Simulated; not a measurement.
**Al(111) with 4 thermally displaced layers, 2x2: scattering by thermal displacements**

Wanted: the phonon-limited resistivity of Al at 900 K by the Landauer route.

Program: an electronic-structure code. Level of theory: plane-wave DFT, PBE, PAW files; ballistic transport by layer matching (Landauer), zero bias; PAW set soft_1. Results are calculated unless marked as measured.

## (1) Set-up

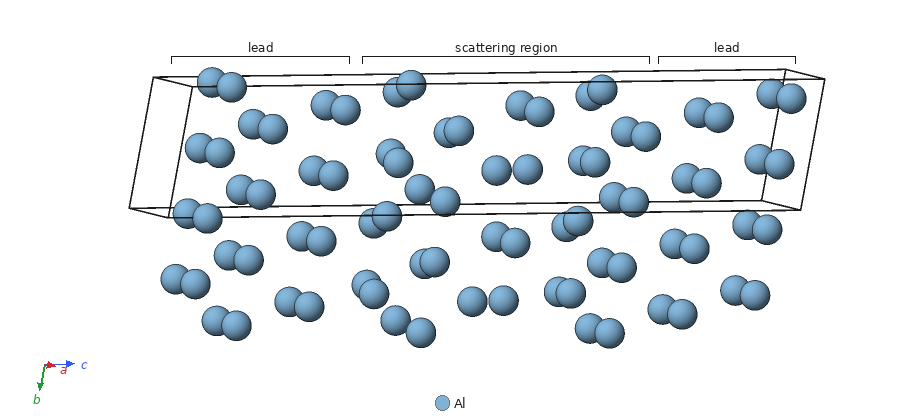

The cell as given, from the side, with the c axis across the page (aluminium light blue). 1×2×1 cells are drawn.

The cell holds 40 atoms: 40 Al. Cell: a = 5.725 Å, b = 5.725 Å, c = 23.429 Å, α = 93.5°, β = 86.5°, γ = 120.0°. It derives from Al. Regions: lead, 24 atoms (24 Al); scattering region, 16 atoms (16 Al). The structure is stacked along c, and the current runs across the ab planes.

## (2) With 4 displaced layers

Each atom of 4 layers is moved at random, by amounts drawn from a normal law 0.1633 Å wide in each direction from the Debye model (428 K) at 900 K. The layers about the cell's end stay perfect and serve as the lead. Disorder leaves little or no symmetry, which makes such runs dear. Energies from -0.05 to 0.05 eV in steps of 0.05 eV are too few for the program's thermal sum, so it prints no conductance; for a metal the transmission near the Fermi level serves, at a fraction of the cost.

The input, input.yaml:

```yaml
crystal:
  lattice:
    - [5.7246940741, 0.0, 0.0]
    - [-2.862347037, 4.957730497, 0.0]
    - [1.4311735185, -0.8262884162, 23.3709656917]
  atoms:
    - { symbol: Al, position: [0.9916666667, 0.0083333333, 0.05] }
    - { symbol: Al, position: [0.9916666667, 0.5083333333, 0.05] }
    - { symbol: Al, position: [0.4916666667, 0.0083333333, 0.05] }
    - { symbol: Al, position: [0.4916666667, 0.5083333333, 0.05] }
    - { symbol: Al, position: [0.1416666667, 0.3583333333, 0.15] }
    - { symbol: Al, position: [0.1416666667, 0.8583333333, 0.15] }
    - { symbol: Al, position: [0.6416666667, 0.3583333333, 0.15] }
    - { symbol: Al, position: [0.6416666667, 0.8583333333, 0.15] }
    - { symbol: Al, position: [0.2916666667, 0.2083333333, 0.25] }
    - { symbol: Al, position: [0.2916666667, 0.7083333333, 0.25] }
    - { symbol: Al, position: [0.7916666667, 0.2083333333, 0.25] }
    - { symbol: Al, position: [0.7916666667, 0.7083333333, 0.25] }
    - { symbol: Al, position: [0.8834883369, 0.0171600051, 0.3409009725] }
    - { symbol: Al, position: [0.9496043491, 0.6041380898, 0.3388115289] }
    - { symbol: Al, position: [0.4897981077, 0.0995018143, 0.3475163764] }
    - { symbol: Al, position: [0.4280335142, 0.5752978789, 0.3584861834] }
    - { symbol: Al, position: [0.1659830918, 0.4395632423, 0.4611362692] }
    - { symbol: Al, position: [0.0664278249, 0.8775362926, 0.4379838466] }
    - { symbol: Al, position: [0.552547824, 0.3965875516, 0.4513484651] }
    - { symbol: Al, position: [0.5677709115, 0.9350929981, 0.4492799912] }
    - { symbol: Al, position: [0.2083917928, 0.2354798979, 0.5641186637] }
    - { symbol: Al, position: [0.2328171103, 0.7276471347, 0.5433344715] }
    - { symbol: Al, position: [0.7831808469, 0.2406682726, 0.558305543] }
    - { symbol: Al, position: [0.742411922, 0.6833470479, 0.5594393383] }
    - { symbol: Al, position: [0.8685004105, 0.0719917534, 0.6462001419] }
    - { symbol: Al, position: [0.9133293345, 0.6211466272, 0.6529730914] }
    - { symbol: Al, position: [0.3903048809, 0.1522121481, 0.660495471] }
    - { symbol: Al, position: [0.4582528157, 0.6434918204, 0.6632356833] }
    - { symbol: Al, position: [0.0416666667, 0.4583333333, 0.75] }
    - { symbol: Al, position: [0.0416666667, 0.9583333333, 0.75] }
    - { symbol: Al, position: [0.5416666667, 0.4583333333, 0.75] }
    - { symbol: Al, position: [0.5416666667, 0.9583333333, 0.75] }
    - { symbol: Al, position: [0.1916666667, 0.3083333333, 0.85] }
    - { symbol: Al, position: [0.1916666667, 0.8083333333, 0.85] }
    - { symbol: Al, position: [0.6916666667, 0.3083333333, 0.85] }
    - { symbol: Al, position: [0.6916666667, 0.8083333333, 0.85] }
    - { symbol: Al, position: [0.8416666667, 0.1583333333, 0.95] }
    - { symbol: Al, position: [0.8416666667, 0.6583333333, 0.95] }
    - { symbol: Al, position: [0.3416666667, 0.1583333333, 0.95] }
    - { symbol: Al, position: [0.3416666667, 0.6583333333, 0.95] }
kpoints:
  mp_grid: { grid: [5, 5, 1] }
hamiltonian:
  xc: pbe
  pseudopotentials: { kind: paw, paw: { folder: soft_1 } }
scf:
  occupations: { method: fermi_dirac, width: 0.1 }
output:
  transmission:
    leads: [[0, 4]]
    kmesh: [10, 10]
    e_range: [-0.05, 0.05]
    de: 0.05
  write_potential: true
  write_density: true
  volumetric_format: npy
```

Started as:

```sh
dft run input.yaml --threads 4 --pin off --max-ram 15360MiB --backend cpu --events-out ev --progress --plain --runs-dir out
```

Numbers of over 12 decimals in the logs are rounded to 6 here.

What it wrote:

```text
Engine: dft, aarch64-unknown-linux-gnu
Pseudopotentials: kind: paw
Pseudopotential: Al, paw, valence charge 3, recommended cutoff 420 eV (normal), soft_1/Al.paw
Functional definition: PBE
  parameter kappa = 0.804
  parameter beta = 0.066725
  exchange = pbe_x(kappa = kappa, mu = beta*pi^2/3)
  correlation = pbe_c(beta = beta)
Crystal: 40 atoms, lattice volume = 663.303 Å³
Basis set: ecut = 420 eV, 13043 PW (Γ)
Bands: 100, of which v1, the nominal top of the filled ones, is band 60 counted from 1 (59 counted from 0)
Symmetry: 1 space group operations
Space group: P1 (ITA 1), of the structure as read, at distance tolerance 8.7e-5 Å
k-points: 13 of 25 (time reversal used)
Non-local potential: Al, projectors of the file, l = 0: 2, l = 1: 2, l = 2: 1
PAW form: soft (Blöchl's): semilocal exchange-correlation on the pseudo side does not see the compensation charge
PAW one-centre angular grid: Al, 110 points (default); XC on 64 Gauss nodes
Initial density: superposition of atomic densities (chi_scale 0.1, normalization cell)
Initial wavefunctions: pseudopotential atomic-orbital guess
Functional: x = pbe(κ = 0.804, μ = 0.219515), c = pbe(β = 0.066725)
SCF iter   1: F=—  HF=-21498.614300 eV  |F-HF|=—  |Δ(HF+E_count)|=         —  Δρ=2.55e-2  dr2=8.16e0  ethr=3.10e-3  ⟨swp⟩=6.8  Hψ=6239  notcnv=0  defer=30
preconditioner: auto → Kerker (q_TF=auto, 2.052 Å⁻¹)  [metal: Δε(μ)=0.006 eV  Ē_g=6.749 eV  σ=0.100 eV  W_gap=0.02  n_scr=86 (ndim 8)  ℏωp=15.8 eV  f_vac=0.000  D(μ)=18.14/eV (n_scr^D=110)]
SCF iter   2: F=—  HF=-21497.397608 eV  |F-HF|=—  |Δ(HF+E_count)|=    1.22e0  Δρ=1.63e-2  dr2=2.64e0  ethr=3.10e-3  ⟨swp⟩=1.4  Hψ=1511  notcnv=0  defer=61
SCF iter   3: F=—  HF=-21496.381612 eV  |F-HF|=—  |Δ(HF+E_count)|=    1.02e0  Δρ=2.13e-3  dr2=5.34e-2  ethr=2.20e-3  ⟨swp⟩=3.0  Hψ=2176  notcnv=0  defer=108
SCF iter   4: F=—  HF=-21496.364646 eV  |F-HF|=—  |Δ(HF+E_count)|=   1.70e-2  Δρ=3.24e-4  dr2=2.26e-3  ethr=4.45e-5  ⟨swp⟩=1.0  Hψ=1209  notcnv=0  defer=115
SCF iter   5: F=—  HF=-21496.364152 eV  |F-HF|=—  |Δ(HF+E_count)|=   4.94e-4  Δρ=6.11e-5  dr2=6.21e-5  ethr=1.88e-6  ⟨swp⟩=1.2  Hψ=1189  notcnv=0  defer=115
SCF iter   6: F=—  HF=-21496.364151 eV  |F-HF|=—  |Δ(HF+E_count)|=   6.73e-7  Δρ=9.52e-6  dr2=1.35e-6  ethr=5.17e-8  ⟨swp⟩=2.5  Hψ=2124  notcnv=0  defer=115
SCF iter   7: F=-21496.364151 eV  HF=-21496.364151 eV  |F-HF|=5.48e-8  |Δ(HF+E_count)|=   2.86e-7  Δρ=1.83e-6  dr2=7.42e-8  ethr=8.33e-11  ⟨swp⟩=13.9  Hψ=5472  notcnv=0
SCF 1 converged in 7 iterations: F = -21496.364151 eV  dr2 = 7.42e-8
  greatest PAW one-centre occupation: 0.474 electrons in one spin orbital (limit 2), on the Al atom at site 16 (counted from 0), in its partial waves of l = 0
transmission: 159 of 1508 steps passed
transmission: 306 of 1508 steps passed
[...]
transmission: 1508 of 1508 steps passed
SCF converged after 7 iterations
Free energy (F): -21496.364151 eV
Harris-Foulkes:  -21496.364151 eV  (|F-HF|=5.48e-8)
Internal energy: -21495.747724 eV  (E = F + TS)
E sigma→0 (E₀):  -21496.055937 eV
Entropy (-TS):   -0.616427 eV (-15.411 meV/atom)
Fermi energy:    7.884071 eV
--- Per-component energies (eV) ---
  E_band       = 411.078132
  E_kinetic    = 907.175711
  E_local      = 363.998369  (includes V_loc(G=0)·N_el)
  E_nonlocal   = 405.740715
  E_hartree    = 22.368706
  E_xc         = -1509.244195
  E_vxc        = -1168.762100  (∫ρ·V_xc dr)
  E_paw        = -18778.520075  (= ΣΔE_a)
  E_vpaw       = -141.811806  (= ΣTr[D̂ρ^β])
  E_aug_tail   = -0.000083  (compensation charges beyond the density's cutoff)
  E_ewald      = -2907.266872
  E_smearing   = -0.616427  (= −TS)
  E_closure    = 0.000000  (closes the sum)
  Σ components = -21496.364151   (vs F -21496.364151, Δ=0.00e0)
--- Band table (eV; the first three rows and the last of 13) ---
  k-point 0: bands = [... 56 lower, 6.3541, 6.6489, 6.6827, 6.7359, 6.8546, 7.0625, 7.0794, 7.1609, ... 36 higher]
  k-point 1: bands = [... 56 lower, 6.7609, 6.9024, 7.0035, 7.1871, 7.3481, 7.4011, 7.4400, 7.6029, ... 36 higher]
  k-point 2: bands = [... 56 lower, 7.7630, 7.8688, 7.9710, 8.0469, 8.1166, 8.1717, 8.2075, 8.2885, ... 36 higher]
  k-point 12: bands = [... 56 lower, 7.4664, 7.5608, 7.7231, 7.8632, 7.9762, 7.9923, 8.0452, 8.1411, ... 36 higher]
--- Transmission ---
  basis      : 253 plane waves across, 29 finite elements along
  points     : 52, standing for a mesh of 10 x 10
  energies   : 3 from -0.050000 to 0.050000 eV about the Fermi level, 0.050000 eV apart; the leads are filled to 0.000000 eV, and channels, transmission and decay are at 0.000000 eV
  crystal 0  : Al4, at the sites [0, 4], period 2.3371 Å, over 14.02 Å; its Hamiltonian steps by up to 20.0 meV
    offset         : up to 0.0000 Å between an atom of the period and one for which it stands
    channels       : 5.410000e0 a spin
    conductance    : none, the energies end too early or step too widely for 300 K: set another output.transmission.e_range or a lower de, or, where they end at an eighth of basis.ecutwfc, a higher one
  junction   : crystal 0 to crystal 0, 0.70 to 21.73 Å
    transmission   : 4.468628e0 a spin
    conductance    : none, the energies end too early or step too widely for 300 K: set another output.transmission.e_range or a lower de, or, where they end at an eighth of basis.ecutwfc, a higher one
```

Run time: 11 min. Hardware: 4 threads of Arm Neoverse N1, shared host; peak memory 1.7 GiB; 36 min of CPU time.

In the SCF lines HF is the Harris–Foulkes energy and dr2 the Hartree energy of the density residual, in eV; the loop may stop once dr2 is under the threshold and the program's other checks hold. Hψ counts applications of the Hamiltonian.

Numbers from this step:

```
free energy                                    : -21496.3642 eV
energy at zero smearing                        : -21496.0559 eV
Fermi energy                                   : 7.884 eV
cell area                                      : 28.38 Å²
transmission per spin nearest the Fermi level  : 4.469
open channels per spin nearest the Fermi level : 5.41
step of the lead's potential                   : 20 meV
```

Per spin. The transmission, zone mean by energy, zero at the Fermi level:

```
energy (eV)  transmission, zone mean
    -0.0500                     4.38
     0.0000                     4.47
     0.0500                     4.55
```

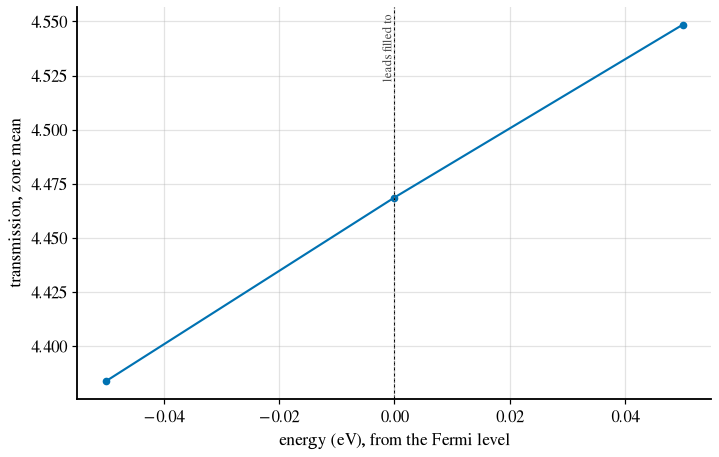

Transmission, zone mean, plotted against energy.

Per spin. The open channels, zone mean, lead by energy, zero at the Fermi level:

```
energy (eV)  open channels, zone mean, lead
    -0.0500                            5.29
     0.0000                            5.41
     0.0500                            5.59
```

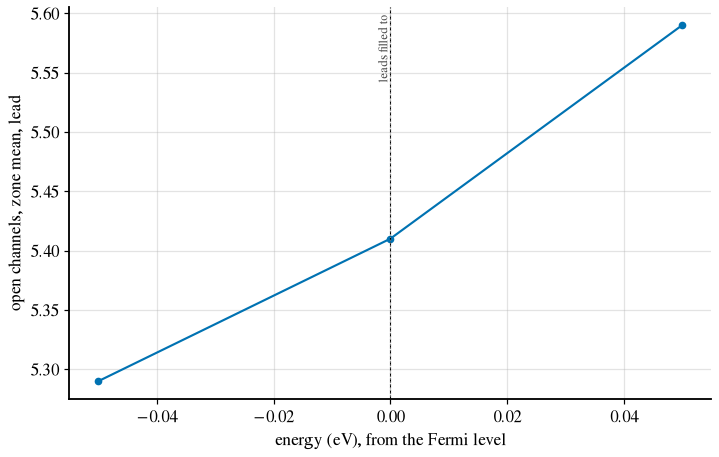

Open channels, zone mean, lead against energy.

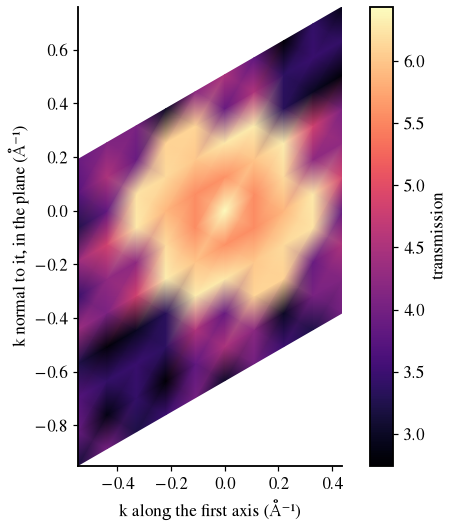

Transmission over k1 and k2. At 0.0000 eV from the Fermi level.

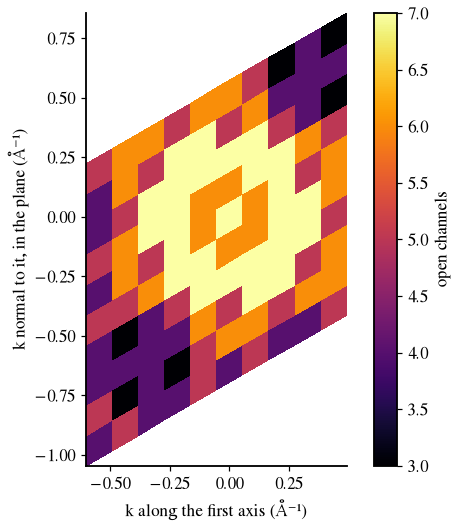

Open channels over k1 and k2. At 0.0000 eV from the Fermi level.

Over the solved energies the transmission per spin lies between 4.38 and 4.55, out of 5.43 channels of the lead on average (up to 5.59).

[end of part 1 of 2]

[Logs are printed without paths, hosts, clocks, repeated set-up lines and the standing remarks that a program may print on its own settings, such as how far it seeks lower states.]

[Hosts, paths, dates, database ids (printed as entryN), source tags and the programs' standing remarks are cut or masked in the printed files.]
